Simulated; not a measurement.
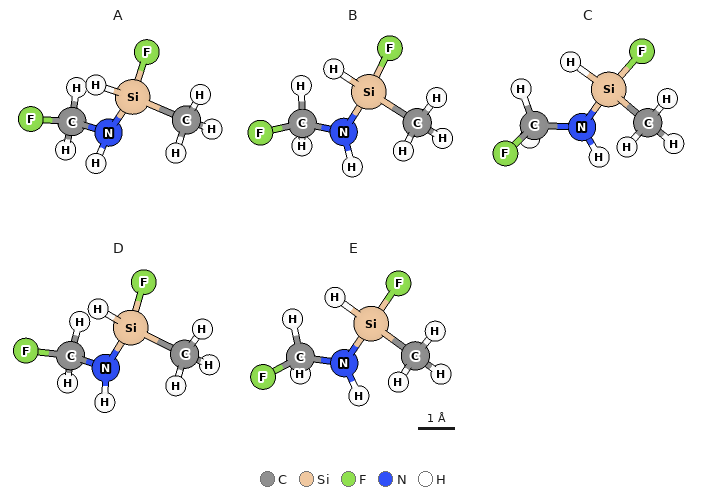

5 geometries from one relaxation of C2H7F2NSi, in shuffled order. Style: ball-and-stick. Shown from a free direction.

The run was meant to prepare an end point of a later path (torsion) calculation, from a guessed geometry; whether the relaxed structure still is that end point isn't judged here.

Level of theory: RKS PBE-D4/def2-SVP. Set-up: no spin polarisation; force threshold 0.015 eV/Å; at most 40 steps.

Order the frames from highest to lowest energy.

Answer. A, D, B, E, C. They are steps 0, 5, 10, 14, 22, at +0.742 eV, +0.062 eV, +0.046 eV, +0.016 eV relative to the last. Over 21 accepted moves (22 points after the start) the energy falls by 0.742 eV. Largest force component: 4.8 eV/Å at the start, 0.0057 eV/Å at the end. The line search rejected the trial step at point 4 of the run, counted from 0. The atom that moves furthest after the best rigid fit is an H atom (1.43 Å). By element the largest moves are H 1.43 Å, F 1.05 Å, C 0.36 Å, Si 0.34 Å, N 0.31 Å. Near-neighbour distances that change, for instance: N–Si 1.642 → 1.741 Å, H–N 1.088 → 1.024 Å, C–H 1.053 → 1.108 Å, F–Si 1.593 → 1.647 Å. Bond angles that change, for instance: Si–N–H 108.6° → 118.7°, C–N–H 104.4° → 114.4°, F–Si–N 104.4° → 110.3°.

Timing: the PBE-D4/def2-SVP relaxation behind this (13 atoms in its input) took 47 s on 2 threads of Intel Xeon Platinum 8488C (Sapphire Rapids), with a peak memory of 0.19 GiB. Command: `dft run input.yaml --threads 2 --pin off --max-ram 3072MiB --backend cpu --events-out ev --progress --plain --runs-dir out`. The host was shared, and the program was a development build.
